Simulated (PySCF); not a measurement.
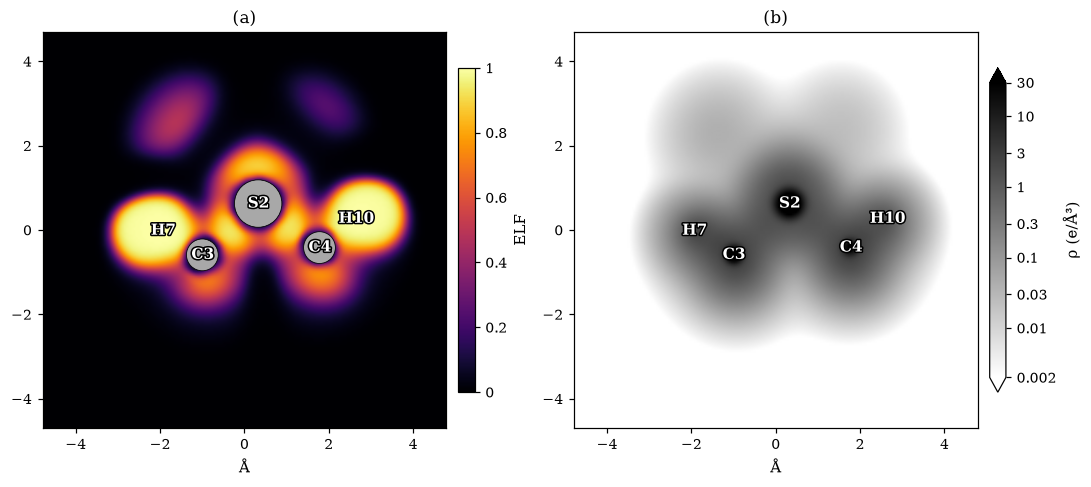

Figure 1: C$_{2}$H$_{6}$BCl$_{3}$S (B(SMe2)Cl3). (a) ELF; (b) total electron density on the plane of atoms S2, C3 and H7. Grey discs cover the atomic cores in the ELF map.

Geometry: PBE0-D3(BJ)/def2-SVP.

Method: PySCF 2.14.0, PBE0/pcSseg-1, SCF density, gas phase, non-relativistic.

```xyz
13

B     0.4594    0.6973   -1.5189
S     0.3844    0.5898    0.4938
C     0.9663   -1.0773    0.8310
C    -1.3757    0.4348    0.8243
H     0.4103   -1.7902    0.2066
H     0.8503   -1.2897    1.9016
H     2.0283   -1.0893    0.5537
H    -1.7948   -0.3644    0.1974
H    -1.5256    0.2390    1.8939
H    -1.8229    1.3984    0.5480
Cl    2.2461    0.6463   -1.8585
Cl   -0.3427    2.2924   -1.8685
Cl   -0.4528   -0.7394   -2.1823
```

Q: Read the bonding off the picture.

A: The section cuts through S, C and H sites. C–S (1.80 Å): ρ is about 1.3 e/Å³ halfway; the ELF peaks at about 0.95 between the atoms, as expected for a shared electron pair. C–H (1.10 Å): ρ is about 2 e/Å³ halfway; the ELF climbs to about 1 towards the hydrogen, as it does in any bond to H (a covalent bond by its length).

Timing: the PBE0/pcSseg-1 NMR shielding run behind this (13 atoms in its input) took 28 s on one thread of Arm Neoverse V1, with a peak memory of 1 GiB. The host was shared with other jobs, which can slow a run.
